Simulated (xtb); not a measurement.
# CF3O3S (charge −1): energy and gradient calculation

CF3O3S, charge −1, SMILES O=S(=O)([O-])C(F)(F)F, computed with GFN2-xTB (xtb 6.7.1).

The geometry comes from this level: GFN2-xTB.

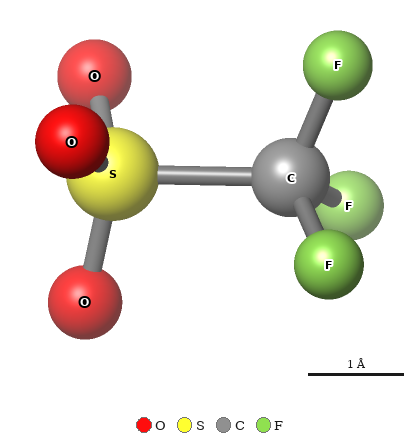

The input geometry (ball-and-stick view, seen at a tilt). Bond lengths as drawn: C–F 1.34 Å, C–S 1.88 Å and O–S 1.45 Å.

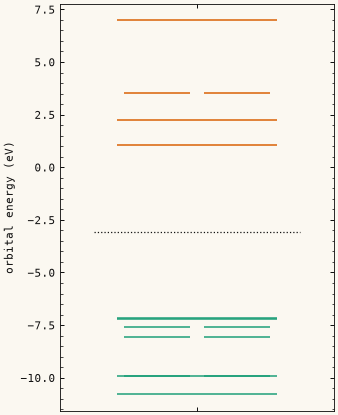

Orbital energies near the frontier; the dotted line parts filled from empty levels, and levels within 0.02 eV of each other stand side by side. Highest filled −7.17 eV, lowest empty 1.04 eV, 8.21 eV apart.

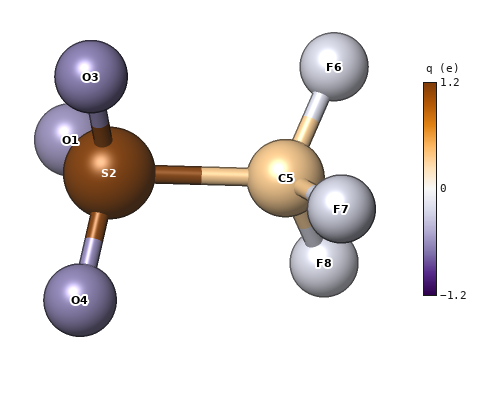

Mulliken charges, as the colour of each atom (ball-and-stick view, seen at a tilt; atoms are numbered from 1 in the order of the input). By element: O −0.63, S +1.18, C +0.36 and F −0.22 e.

The input that produced these results follows, with the program's output.

### Input (coord)
```
$coord angs
    -0.9825600    -1.5374000     0.6456600  O
     0.1312400    -1.0014900    -0.1047500  S
     1.4370200    -1.2008100     0.4834100  O
     0.0581200    -1.1688700    -1.5395100  O
    -0.1123000     0.8514100     0.0901500  C
    -0.0688300     1.2396800     1.3750600  F
     0.8323400     1.5549300    -0.5552100  F
    -1.2950200     1.2625600    -0.3948200  F
$end
```

Launched with:
```bash
xtb coord -c -1 --gfn 2 --grad --json --parallel 1 | tee run.log
```

### What the program printed
```
* xtb version 6.7.1
   ID    Z sym.   atoms
    1    8 O      1, 3, 4
    2   16 S      2
    3    6 C      5
    4    9 F      6-8

           -------------------------------------------------
          |                Calculation Setup                |
           -------------------------------------------------

          program call               : xtb coord -c -1 --gfn 2 --grad --json --parallel 1
          coordinate file            : coord
          omp threads                :                     1

           -------------------------------------------------
          |                 G F N 2 - x T B                 |
           -------------------------------------------------

      * Hamiltonian:
        H0-scaling (s, p, d)           1.850000    2.230000    2.230000
        zeta-weighting                 0.500000
      * Dispersion:
        s8                             2.700000
        a1                             0.520000
        a2                             5.000000
        s9                             5.000000
      * Repulsion:
        kExp                           1.500000    1.000000
        rExp                           1.000000
      * Coulomb:
        alpha                          2.000000
        third order                    shell-resolved
        anisotropic                    true
        a3                             3.000000
        a5                             4.000000
        cn-shift                       1.200000
        cn-exp                         4.000000
        max-rad                        5.000000

          ...................................................
          :                      SETUP                      :
          :.................................................:
          :  # basis functions                  38          :
          :  # atomic orbitals                  37          :
          :  # shells                           17          :
          :  # electrons                        50          :
          :  max. iterations                   250          :
          :  Hamiltonian                  GFN2-xTB          :
          :  restarted?                      false          :
          :  GBSA solvation                  false          :
          :  PC potential                    false          :
          :  electronic temp.          300.0000000     K    :
          :  accuracy                    1.0000000          :
          :  -> integral cutoff          0.2500000E+02      :
          :  -> integral neglect         0.1000000E-07      :
          :  -> SCF convergence          0.1000000E-05 Eh   :
          :  -> wf. convergence          0.1000000E-03 e    :
          :  Broyden damping             0.4000000          :
          :  net charge                         -1          :
          :  unpaired electrons                  0          :
          ...................................................

 iter      E             dE          RMSdq      gap      omega  full diag
   1    -32.0611032 -0.320611E+02  0.865E+00    7.81       0.0  T
   2    -32.1394037 -0.783005E-01  0.592E+00    8.38       1.0  T
   3    -32.1483541 -0.895040E-02  0.279E+00    8.26       1.0  T
   4    -32.1525707 -0.421656E-02  0.623E-01    8.19       1.0  T
   5    -32.1528848 -0.314150E-03  0.349E-01    8.22       1.0  T
   6    -32.1529965 -0.111701E-03  0.107E-01    8.22       1.0  T
   7    -32.1530064 -0.991516E-05  0.671E-02    8.21       1.0  T
   8    -32.1530126 -0.615099E-05  0.559E-03    8.21       6.3  T
   9    -32.1530126 -0.253140E-07  0.316E-03    8.21      11.2  T
  10    -32.1530126 -0.105921E-07  0.462E-04    8.21      76.6  T
  11    -32.1530126 -0.268265E-09  0.533E-05    8.21     663.8  T

   *** convergence criteria satisfied after 11 iterations ***

         #    Occupation            Energy/Eh            Energy/eV
      -------------------------------------------------------------
         1        2.0000           -0.7410419             -20.1648
       ...           ...                  ...                  ...
        19        2.0000           -0.3638897              -9.9019
        20        2.0000           -0.2961401              -8.0584
        21        2.0000           -0.2960926              -8.0571
        22        2.0000           -0.2782589              -7.5718
        23        2.0000           -0.2782318              -7.5711
        24        2.0000           -0.2650489              -7.2123
        25        2.0000           -0.2635091              -7.1704 (HOMO)
        26                          0.0380886               1.0364 (LUMO)
        27                          0.0822300               2.2376
        28                          0.1291832               3.5153
        29                          0.1294443               3.5224
        30                          0.2563557               6.9758
       ...                                ...                  ...
        37                          1.3780819              37.4995
      -------------------------------------------------------------
                  HL-Gap            0.3015976 Eh            8.2069 eV
             Fermi-level           -0.1127103 Eh           -3.0670 eV

 SCC (total)                   0 d,  0 h,  0 min,  0.005 sec
 SCC setup                      ...        0 min,  0.000 sec (  1.371%)
 Dispersion                     ...        0 min,  0.000 sec (  0.575%)
 classical contributions        ...        0 min,  0.000 sec (  0.245%)
 integral evaluation            ...        0 min,  0.001 sec ( 15.041%)
 iterations                     ...        0 min,  0.003 sec ( 51.927%)
 molecular gradient             ...        0 min,  0.001 sec ( 29.099%)
 printout                       ...        0 min,  0.000 sec (  1.583%)

         :::::::::::::::::::::::::::::::::::::::::::::::::::::
         ::                     SUMMARY                     ::
         :::::::::::::::::::::::::::::::::::::::::::::::::::::
         :: total energy             -32.054460195331 Eh    ::
         :: gradient norm              0.000658166106 Eh/a0 ::
         :: HOMO-LUMO gap              8.206888992768 eV    ::
         ::.................................................::
         :: SCC energy               -32.153010407094 Eh    ::
         :: -> isotropic ES            0.212388462603 Eh    ::
         :: -> anisotropic ES         -0.013563868617 Eh    ::
         :: -> anisotropic XC         -0.024895220250 Eh    ::
         :: -> dispersion             -0.007060363328 Eh    ::
         :: repulsion energy           0.098550211764 Eh    ::
         :: add. restraining           0.000000000000 Eh    ::
         :: total charge              -1.000000000000 e     ::
         :::::::::::::::::::::::::::::::::::::::::::::::::::::

           -------------------------------------------------
          |                Property Printout                |
           -------------------------------------------------

    * Orbital Energies and Occupations

         #    Occupation            Energy/Eh            Energy/eV
      -------------------------------------------------------------
         1        2.0000           -0.7410419             -20.1648
       ...           ...                  ...                  ...
        13        2.0000           -0.4093021             -11.1377
        14        2.0000           -0.3973664             -10.8129
        15        2.0000           -0.3966624             -10.7937
        16        2.0000           -0.3966469             -10.7933
        17        2.0000           -0.3647721              -9.9260
        18        2.0000           -0.3638963              -9.9021
        19        2.0000           -0.3638897              -9.9019
        20        2.0000           -0.2961401              -8.0584
        21        2.0000           -0.2960926              -8.0571
        22        2.0000           -0.2782589              -7.5718
        23        2.0000           -0.2782318              -7.5711
        24        2.0000           -0.2650489              -7.2123
        25        2.0000           -0.2635091              -7.1704 (HOMO)
        26                          0.0380886               1.0364 (LUMO)
        27                          0.0822300               2.2376
        28                          0.1291832               3.5153
        29                          0.1294443               3.5224
        30                          0.2563557               6.9758
        31                          0.2565836               6.9820
        32                          0.2572719               7.0007
        33                          0.3870363              10.5318
        34                          0.3872014              10.5363
        35                          0.7930103              21.5789
        36                          1.3770961              37.4727
        37                          1.3780819              37.4995
      -------------------------------------------------------------
                  HL-Gap            0.3015976 Eh            8.2069 eV
             Fermi-level           -0.1127103 Eh           -3.0670 eV

     #   Z          covCN         q      C6AA      α(0)
     1   8 O        0.860    -0.633    26.946     6.960
     2  16 S        3.566     1.184   101.535    16.959
     3   8 O        0.860    -0.633    26.945     6.960
     4   8 O        0.860    -0.633    26.950     6.960
     5   6 C        3.313     0.364    19.338     7.015
     6   9 F        0.798    -0.216    11.403     3.989
     7   9 F        0.798    -0.216    11.403     3.989
     8   9 F        0.798    -0.216    11.402     3.989

 Mol. C6AA /au·bohr⁶  :       1587.323057
 Mol. C8AA /au·bohr⁸  :      41693.754269
 Mol. α(0) /au        :         56.821005

Wiberg/Mayer (AO) data.
largest (>0.10) Wiberg bond orders for each atom

 ---------------------------------------------------------------------------
     #   Z sym  total        # sym  WBO       # sym  WBO       # sym  WBO
 ---------------------------------------------------------------------------
     1   8 O    1.829 --     2 S    1.514     4 O    0.113     3 O    0.113
     2  16 S    5.238 --     3 O    1.515     1 O    1.514     4 O    1.514
                             5 C    0.643
     3   8 O    1.829 --     2 S    1.515     4 O    0.113     1 O    0.113
     4   8 O    1.828 --     2 S    1.514     1 O    0.113     3 O    0.113
     5   6 C    3.713 --     8 F    0.950     7 F    0.950     6 F    0.950
                             2 S    0.643
     6   9 F    1.068 --     5 C    0.950
     7   9 F    1.068 --     5 C    0.950
     8   9 F    1.069 --     5 C    0.950
 ---------------------------------------------------------------------------

Topologies differ in total number of bonds
Writing topology from bond orders to xtbtopo.mol

molecular dipole:
                 x           y           z       tot (Debye)
 q only:       -0.180       1.363       0.146
   full:       -0.204       1.547       0.165       3.989
molecular quadrupole (traceless):
                xx          xy          yy          xz          yz          zz
 q only:        1.091       0.431      -2.197       0.045      -0.351       1.107
  q+dip:        0.383       0.146      -0.770       0.016      -0.125       0.387
   full:        0.397       0.151      -0.798       0.016      -0.129       0.401

           -------------------------------------------------
          | TOTAL ENERGY              -32.054460195331 Eh   |
          | GRADIENT NORM               0.000658166106 Eh/α |
          | HOMO-LUMO GAP               8.206888992768 eV   |
           -------------------------------------------------

------------------------------------------------------------------------
------------------------------------------------------------------------
 total:
 *  cpu-time:     0 d,  0 h,  0 min,  0.012 sec
 * ratio c/w:     0.998 speedup
 SCF:
 *  cpu-time:     0 d,  0 h,  0 min,  0.005 sec
 * ratio c/w:     0.995 speedup
```

### Standard error
```
normal termination of xtb
```

### Results in brief

- outcome: converged
- electrons treated: 50
- total energy: −32.054460 hartree
- dispersion energy: −0.007060 hartree
- basis functions: 38
- largest force: 0.022 eV/Å
- HOMO: −7.17 eV
- LUMO: 1.04 eV
- hardware: 1 thread of AMD EPYC (Zen 5), 192 GiB of memory available, shared host
- peak memory: 0.07 GiB
